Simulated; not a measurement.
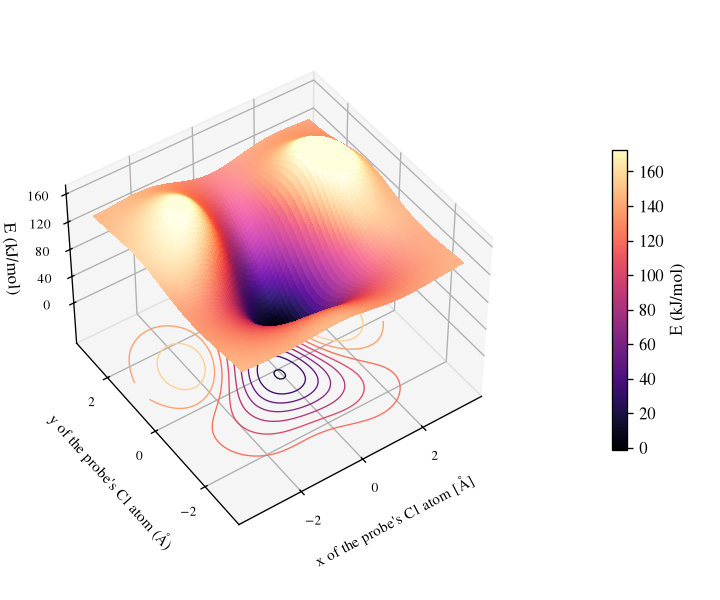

Energy landscape of AlBrClF (SMILES [F][Al]([Cl])[Br]) with the probe Cl-. The probe is moved over a plane parallel to the molecule's main plane, 2.70 Å above it. Coordinates scanned: (1) x of the probe's Cl atom; (2) y of the probe's Cl atom. Nothing is relaxed (molecule and probe rigid). The grid has 13 × 11 points. Energies: kJ/mol, counted from the lowest grid point. These are results of RHF/def2-SVPD, not measurements.

In the figure: a relief with its contours projected below, any walls above the top of the colour scale cut off. Between grid points the surface is interpolated. 

### What does the map say about the system?

The lowest grid point is at x of the probe's Cl atom = 0.00 Å, y of the probe's Cl atom = 0.00 Å [nearest 1 Al at 2.70 Å]. It is the only kind of minimum in the scanned range. The highest grid point, x of the probe's Cl atom = 2.32 Å, y of the probe's Cl atom = 0.58 Å [nearest 1 Br at 2.72 Å], lies 196 kJ/mol above the lowest. Fitted over the points near the minimum, the curvatures are about 1.1 and 1.4 eV/Å² along the soft and the stiff direction.

Grid values (kJ/mol):

| y of the probe's Cl atom ↓, x of the probe's Cl atom → | −3.48 | −2.90 | −2.32 | −1.74 | −1.16 | −0.58 | 0.00 | 0.58 | 1.16 | 1.74 | 2.32 | 2.90 | 3.48 |
| --- | --- | --- | --- | --- | --- | --- | --- | --- | --- | --- | --- | --- | --- |
| 2.90 | 133 | 135 | 137 | 136 | 130 | 122 | 116 | 117 | 122 | 128 | 130 | 130 | 128 |
| 2.32 | 136 | 142 | 149 | 150 | 137 | 119 | 107 | 111 | 125 | 138 | 142 | 137 | 130 |
| 1.74 | 139 | 151 | 166 | 168 | 145 | 110 | 91 | 101 | 132 | 160 | 166 | 152 | 137 |
| 1.16 | 141 | 155 | 173 | 172 | 135 | 85 | 61 | 82 | 135 | 182 | 192 | 170 | 144 |
| 0.58 | 138 | 148 | 158 | 147 | 102 | 47 | 24 | 52 | 118 | 180 | 196 | 174 | 147 |
| 0.00 | 133 | 135 | 132 | 110 | 65 | 18 | 0 | 27 | 89 | 148 | 171 | 160 | 142 |
| −0.58 | 129 | 124 | 113 | 90 | 55 | 21 | 8 | 27 | 70 | 115 | 138 | 140 | 134 |
| −1.16 | 128 | 121 | 111 | 94 | 74 | 57 | 48 | 54 | 76 | 102 | 120 | 127 | 129 |
| −1.74 | 130 | 125 | 118 | 110 | 104 | 99 | 94 | 92 | 96 | 107 | 117 | 124 | 128 |
| −2.32 | 134 | 130 | 127 | 125 | 126 | 127 | 124 | 119 | 116 | 118 | 122 | 127 | 130 |
| −2.90 | 137 | 136 | 135 | 135 | 137 | 138 | 137 | 132 | 129 | 128 | 129 | 131 | 133 |

The whole map (143 points run) took 10 min on 1 thread of Intel(R) Xeon(R) Platinum 8488C (Sapphire Rapids), on a shared host.
